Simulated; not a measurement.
# 62SiO₂–19Al₂O₃–19CaO (mol %) glass: pair distribution functions

A 62SiO₂–19Al₂O₃–19CaO (mol %) glass at 2.71 g/cm³. 118 atoms were melted at 4000 K with the pair potential of Pedone and co-workers (2006) and cooled to 300 K at 50 K/ps. After that cell and atoms were relaxed with PBEsol. g(r) compares the number of pairs at each distance with that of a uniform spread of atoms; distances are smeared by 0.09 Å. Other pairs aren't drawn.

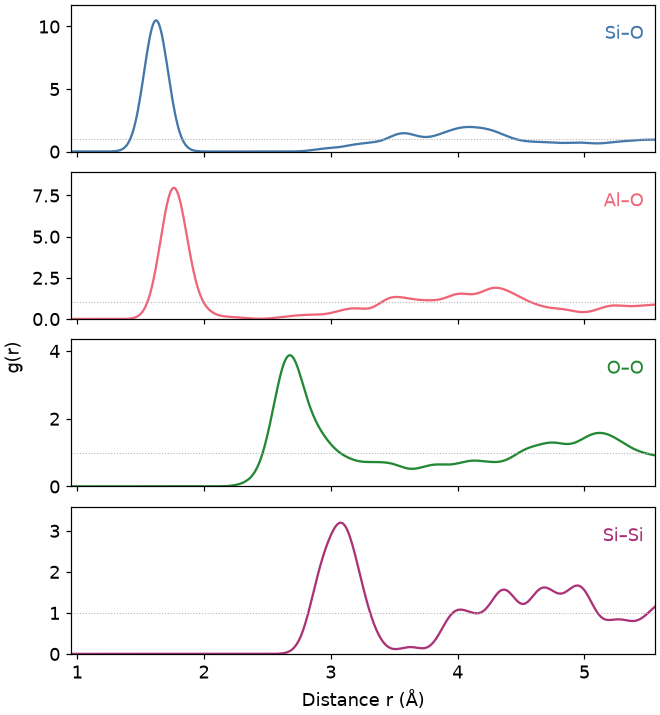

The Si–O bonds average 1.63 Å, with a spread of 0.03 Å, and no Si–O pair lies between 1.74 and 2.93 Å, so neighbours can be counted without a choice of cutoff: every Si atom has four. The first O–O peak is at 2.68 Å, 1.64 times the bond length; in a regular tetrahedron the edge is 1.63 times the distance from the centre to a corner. The Al–O bonds average 1.79 Å, with a spread of 0.09 Å. Any cutoff between 2.24 and 2.63 Å counts the same neighbours: 4.21 for each Al atom on average. Real glass of this kind has fewer aluminium atoms without exactly four oxygens; some of these come from the fast quench. The curves end at 5.6 Å, half the width of the periodic box.

Values given without a source come from calculations.

Run time: 9.5 min on 4 threads of Arm Neoverse N1, shared host (cell relaxation, PBEsol, Ca7Al14Si23O74, 118 atoms, k-mesh 1×1×1, cutoff 420 eV).
